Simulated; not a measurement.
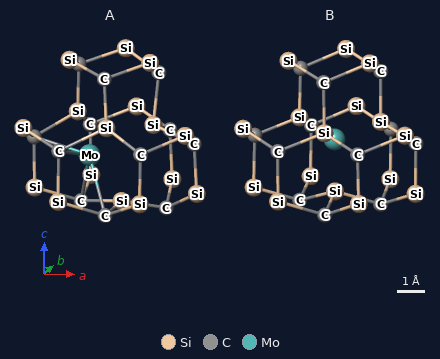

Two geometries of a defect cell of composition Si48C47Mo, drawn at one scale. One is the start of a relaxation, the other its converged end. The picture is a ball-and-stick view of the atoms within 4.2 Å of the atom that moves most (axes of the cell of the calculation (origin shifted)), seen slightly off an axis.

The calculation used DFT, PBEsol, PAW, plane waves. (plane-wave cutoff 420 eV; k-point mesh 1 × 1 × 1; mesh shifted by (0.25, 0.25, 0.25); no spin polarisation; atoms relaxed in a fixed cell; force threshold 0.03 eV/Å; at most 80 steps)

Q: Which of the two is the end point?

A: Structure A is the relaxed one. The energy falls by 12.932 eV per cell of the calculation in 15 geometry steps. The largest force component goes from 14 to 0.0091 eV/Å. The largest move is that of the Mo atom, 1.11 Å along [−2 −1 −1]. Largest moves by element: Mo 1.11 Å, Si 0.45 Å, C 0.25 Å. The cell stays as it was. Among the contacts that change: Mo–Si 1.876 → 2.680 Å, C–Mo 3.078 → 2.314 Å, Si–Si 3.077 → 3.788 Å, C–Mo 3.048 → 2.337 Å. New bonds form: C–Mo (3.05 → 2.34 Å), C–Mo (3.08 → 2.31 Å), C–Mo (3.09 → 2.55 Å), C–Mo (3.10 → 2.55 Å). Bond angles that change, for instance: C–Si–C 111.0° → 123.2°, C–Si–C 108.8° → 120.9°, C–Si–C 110.6° → 122.4°. Cost: 24 s on 1 × NVIDIA GB300 with 8 threads of Arm Neoverse-V2, peak memory 2 GiB.
